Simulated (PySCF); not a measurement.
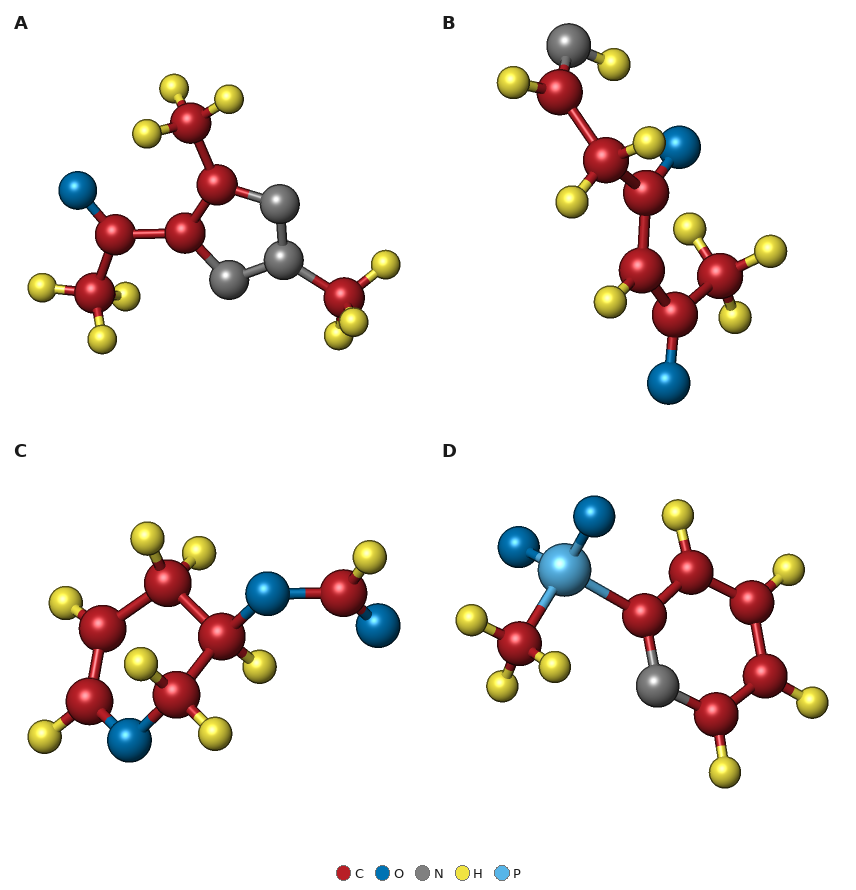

(Drawn from a calculation with PySCF.)

```xyz
17
charge -1, multiplicity 1
C     1.7052    1.2924    1.6615
C     2.1295    0.2249    0.6624
O     3.3361   -0.0123    0.5272
C     1.1098   -0.4618   -0.0749
C    -0.2787   -0.2696    0.0131
O    -0.9047    0.5354    0.7458
C    -1.1400   -1.1720   -0.8866
C    -2.2423   -0.4529   -1.6289
N    -2.8285    0.6181   -1.2911
H     1.1534    0.8358    2.4988
H     0.9984    2.0064    1.2160
H     2.6115    1.7922    2.0347
H     1.4896   -1.2142   -0.7726
H    -1.6323   -1.9156   -0.2288
H    -0.5284   -1.7511   -1.5960
H    -2.5729   -0.9528   -2.5651
H    -2.3761    0.9222   -0.4067
```

> Which picture belongs to the input above?

B. The file holds C6H8NO2(-), `[H]/N=C\C/C([O-])=C/C(C)=O`.

Time and hardware: 4 timed runs behind this (inputs of 17 to 19 atoms) took 59 s to 4 min of wall time each, on one thread of various AMD EPYC and Intel Xeon processors. The hosts were shared with other jobs, which can slow a run.
